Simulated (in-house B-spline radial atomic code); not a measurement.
# Np³⁹⁺: excited configurations in jj coupling

Aim: the energies of several excited configurations of Np³⁹⁺ above a reference configuration, each from its own self-consistent run.

The numbers are computed with in-house B-spline radial atomic code version 1 (Dirac-Hartree-Fock, average of configuration, Fermi nucleus, basis-set limit), except any that are marked as measured or tabulated.

## Step 1: Starting point

* element: neptunium (Z = 93)
* charge: +39
* electrons: 54
* configuration: 1s2 2s2 2p6 3s2 3p6 3d10 4s2 4p6 4d10 4f-6 4f+2
* Hamiltonian: Dirac-Coulomb
* nucleus: Fermi, rms radius 5.744 fm

In configurations, a minus sign after the shell means j = l − 1/2 and a plus sign j = l + 1/2; the count of electrons follows.

Settings, as recorded:

```ini
Z = 93
electrons = 54.0
configuration = 1s2 2s2 2p6 3s2 3p6 3d10 4s2 4p6 4d10 4f-6 4f+2
hamiltonian = dirac
method = hf
spin_polarised = False
nucleus = fermi
rms_radius = 5.743554869145866
mass_number = 237
atomic_mass = 237.04817164
speed_of_light = 137.035999084
```

The reference is known from an earlier run: -27996.565025 hartree in all. Up to eight levels, counted from the top:

| orbital | occupation | energy (eV) | <r> (bohr) |
| --- | --- | --- | --- |
| 3d5/2 | 6 | -5162.93 | 0.1377 |
| 4s1/2 | 2 | -2884.12 | 0.3057 |
| 4p1/2 | 2 | -2719.29 | 0.3025 |
| 4p3/2 | 4 | -2438.35 | 0.3331 |
| 4d3/2 | 4 | -2179.08 | 0.3244 |
| 4d5/2 | 6 | -2110.82 | 0.3341 |
| 4f5/2 | 6 | -1787.88 | 0.3096 |
| 4f7/2 | 2 | -1767.18 | 0.3140 |

## Step 2: Configuration 1s2 2s2 2p6 3s2 3p6 3d10 4s2 4p6 4d-3 4d+6 4f+8 8g-1

The settings differ from step 1 so:

```diff
@@ -2,3 +2,3 @@
 electrons = 54.0
-configuration = 1s2 2s2 2p6 3s2 3p6 3d10 4s2 4p6 4d10 4f-6 4f+2
+configuration = 1s2 2s2 2p6 3s2 3p6 3d10 4s2 4p6 4d-3 4d+6 4f+8 8g-1
 hamiltonian = dirac
```

Main fields of the result record, rounded:

```text
status: converged
iterations: 9
energy [hartree]: {"total": -27927.36051, "kinetic": 34501.0208387, "nuclear": -69180.7533034, "coulomb": 7165.01985264, "exact_exchange": -412.647897978}
breit [hartree]: {"gaunt": 42.9909, "retardation": -4.502011, "frequency_dependence": -1.057679}
qed [hartree]: {"self_energy": 35.44867, "uehling": -8.989786, "wichmann_kroll": 0.484482}
total_with_corrections [hartree]: -27862.948605
orbitals [hartree, bohr; first row names the columns]:
  - ["name", "occ", "eps", "<r>"]
  - ["1s1/2", 2.0, -4450.8042, 0.013439]
  - ["2s1/2", 2.0, -888.09577, 0.055574]
  - ["2p1/2", 2.0, -857.80584, 0.044987]
  - ["2p3/2", 4.0, -709.16827, 0.055307]
  - ["3s1/2", 2.0, -269.47771, 0.14411]
  - ["3p1/2", 2.0, -255.63923, 0.13528]
  - ["3p3/2", 4.0, -220.90673, 0.15354]
  - ["3d3/2", 4.0, -199.09835, 0.13228]
  - ["3d5/2", 6.0, -192.71567, 0.13785]
  - ["4s1/2", 2.0, -107.90213, 0.30457]
  - ["4p1/2", 2.0, -101.22941, 0.30157]
  - ["4p3/2", 4.0, -91.656727, 0.33132]
  - ["4d3/2", 3.0, -81.14969, 0.32333]
  - ["4d5/2", 6.0, -79.990866, 0.33115]
  - ["4f7/2", 8.0, -67.140911, 0.31072]
  - ["8g7/2", 1.0, -12.94411, 2.0579]
sum_r [bohr^k]: {"-1": 744.0363, "1": 13.01647, "2": 8.154761}
energy_minus_base [hartree]: 69.2045152
energy_minus_base_with_corrections [hartree]: 69.053769
```

It took 0.96 s on 1 thread, shared host.

energy_minus_base is the energy less that of the reference run.

## Step 3: 1s2 2s2 2p6 3s2 3p6 3d10 4s2 4p6 4d10 4f-1 4f+7

The settings differ from step 2 so:

```diff
@@ -2,3 +2,3 @@
 electrons = 54.0
-configuration = 1s2 2s2 2p6 3s2 3p6 3d10 4s2 4p6 4d-3 4d+6 4f+8 8g-1
+configuration = 1s2 2s2 2p6 3s2 3p6 3d10 4s2 4p6 4d10 4f-1 4f+7
 hamiltonian = dirac
```

Results of the run:

```text
status: converged
iterations: 8
energy [hartree]: {"total": -27993.9050048, "kinetic": 34571.363085, "nuclear": -69433.7815196, "coulomb": 7283.25390889, "exact_exchange": -414.74047915}
breit [hartree]: {"gaunt": 43.08831, "retardation": -4.513937, "frequency_dependence": -1.056142}
qed [hartree]: {"self_energy": 35.43922, "uehling": -8.988337, "wichmann_kroll": 0.4844043}
total_with_corrections [hartree]: -27929.4141478
orbitals [hartree, bohr; first row names the columns]:
  - ["name", "occ", "eps", "<r>"]
  - ["1s1/2", 2.0, -4448.054, 0.013439]
  - ["2s1/2", 2.0, -885.41306, 0.05558]
  - ["2p1/2", 2.0, -855.13708, 0.044994]
  - ["2p3/2", 4.0, -706.46578, 0.055315]
  - ["3s1/2", 2.0, -267.10167, 0.1442]
  - ["3p1/2", 2.0, -253.30384, 0.1354]
  - ["3p3/2", 4.0, -218.51979, 0.15366]
  - ["3d3/2", 4.0, -196.84734, 0.13231]
  - ["3d5/2", 6.0, -190.22853, 0.13795]
  - ["4s1/2", 2.0, -106.05333, 0.30555]
  - ["4p1/2", 2.0, -99.614087, 0.30262]
  - ["4p3/2", 4.0, -89.825166, 0.33281]
  - ["4d3/2", 4.0, -79.450406, 0.32513]
  - ["4d5/2", 6.0, -78.066348, 0.33326]
  - ["4f5/2", 1.0, -65.513941, 0.30976]
  - ["4f7/2", 7.0, -65.188609, 0.31339]
sum_r [bohr^k]: {"-1": 746.757, "1": 11.33123, "2": 3.506687}
energy_minus_base [hartree]: 2.66002044
energy_minus_base_with_corrections [hartree]: 2.58822614
```

Wall time 1.1 s (1 thread, shared host).

## Step 4: Configuration 1s2 2s2 2p6 3s2 3p6 3d10 4s2 4p6 4d10 4f-2 4f+6

The settings differ from step 3 so:

```diff
@@ -2,3 +2,3 @@
 electrons = 54.0
-configuration = 1s2 2s2 2p6 3s2 3p6 3d10 4s2 4p6 4d10 4f-1 4f+7
+configuration = 1s2 2s2 2p6 3s2 3p6 3d10 4s2 4p6 4d10 4f-2 4f+6
 hamiltonian = dirac
```

Results of the run:

```text
status: converged
iterations: 8
energy [hartree]: {"total": -27994.2641728, "kinetic": 34572.7078967, "nuclear": -69436.7508559, "coulomb": 7282.459276, "exact_exchange": -412.680489611}
breit [hartree]: {"gaunt": 43.09514, "retardation": -4.513909, "frequency_dependence": -1.055883}
qed [hartree]: {"self_energy": 35.43727, "uehling": -8.988299, "wichmann_kroll": 0.4844022}
total_with_corrections [hartree]: -27929.7681168
orbitals [hartree, bohr; first row names the columns]:
  - ["name", "occ", "eps", "<r>"]
  - ["1s1/2", 2.0, -4448.0213, 0.013439]
  - ["2s1/2", 2.0, -885.37858, 0.05558]
  - ["2p1/2", 2.0, -855.10453, 0.044995]
  - ["2p3/2", 4.0, -706.42969, 0.055315]
  - ["3s1/2", 2.0, -267.07388, 0.1442]
  - ["3p1/2", 2.0, -253.32546, 0.13543]
  - ["3p3/2", 4.0, -218.46203, 0.15365]
  - ["3d3/2", 4.0, -196.91288, 0.13238]
  - ["3d5/2", 6.0, -190.13295, 0.1379]
  - ["4s1/2", 2.0, -106.04253, 0.30557]
  - ["4p1/2", 2.0, -99.679706, 0.3026]
  - ["4p3/2", 4.0, -89.783423, 0.33287]
  - ["4d3/2", 4.0, -79.578205, 0.32499]
  - ["4d5/2", 6.0, -77.969139, 0.33343]
  - ["4f5/2", 2.0, -65.553849, 0.30973]
  - ["4f7/2", 6.0, -65.141386, 0.31351]
sum_r [bohr^k]: {"-1": 746.7889, "1": 11.32894, "2": 3.50526}
energy_minus_base [hartree]: 2.30085242
energy_minus_base_with_corrections [hartree]: 2.23425717
```

Wall time 0.76 s (1 thread, shared host).

## Step 5: Energies above the reference

| net move | configuration | energy above the reference (eV) | with Breit, QED, recoil (eV) | largest <r> (bohr) |
| --- | --- | --- | --- | --- |
| 4×4f5/2 → 4×4f7/2 | 1s2 2s2 2p6 3s2 3p6 3d10 4s2 4p6 4d10 4f-2 4f+6 | 62.609 | 60.797 | 0.333 |
| 5×4f5/2 → 5×4f7/2 | 1s2 2s2 2p6 3s2 3p6 3d10 4s2 4p6 4d10 4f-1 4f+7 | 72.383 | 70.429 | 0.333 |
| 4d3/2, 6×4f5/2 → 6×4f7/2, 8g7/2 | 1s2 2s2 2p6 3s2 3p6 3d10 4s2 4p6 4d-3 4d+6 4f+8 8g-1 | 1883.15 | 1879.05 | 2.06 |

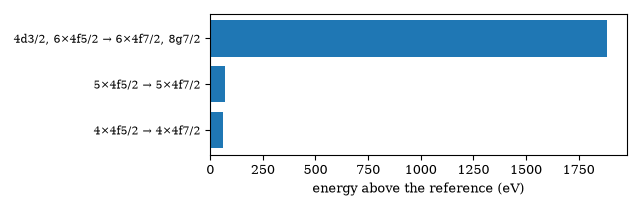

The configurations in order of energy, labelled by the net move of electrons.

At the bottom stands 4×4f5/2 → 4×4f7/2 (62.609 eV), at the top 4d3/2, 6×4f5/2 → 6×4f7/2, 8g7/2 (1883.15 eV). 1 of them lies more than 2 % above the ionisation threshold that Koopmans' theorem gives (1767.18 eV), where such states can decay by emitting an electron. These are averages over configurations, without correlation, not spectroscopic levels.
